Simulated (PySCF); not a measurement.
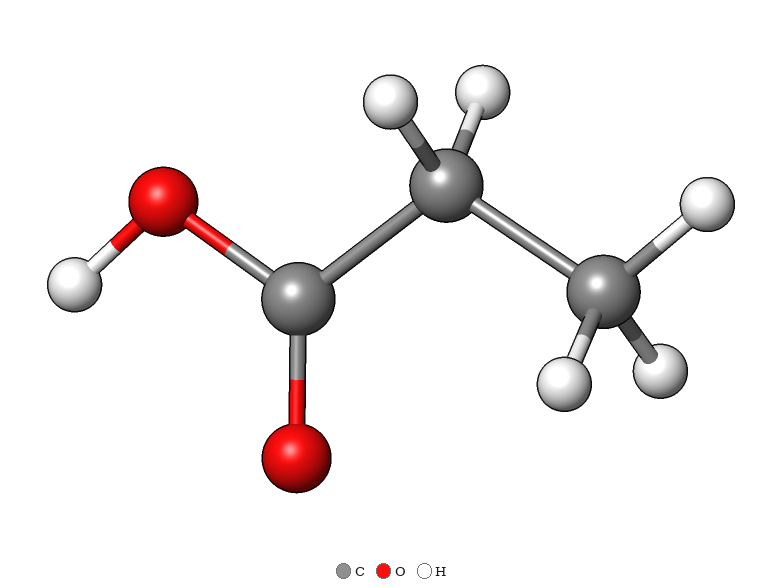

The picture comes from a calculation with PySCF.

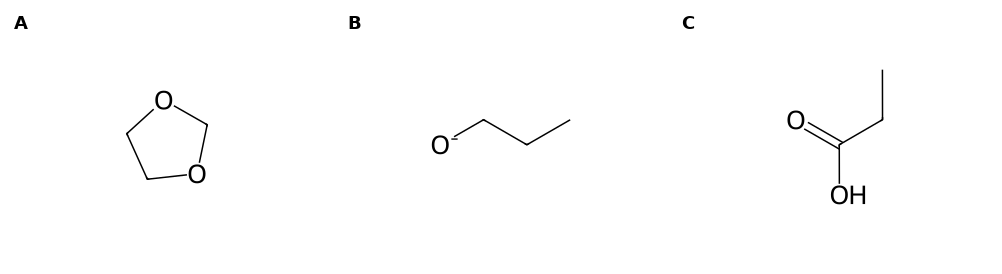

The first picture shows one of the molecules drawn in the second. Which?

Answer. C, `CCC(=O)O`.

Time and hardware: 3 timed runs behind this (inputs of 11 atoms) took 20 to 31 s of wall time each, on one thread (processor not recorded).
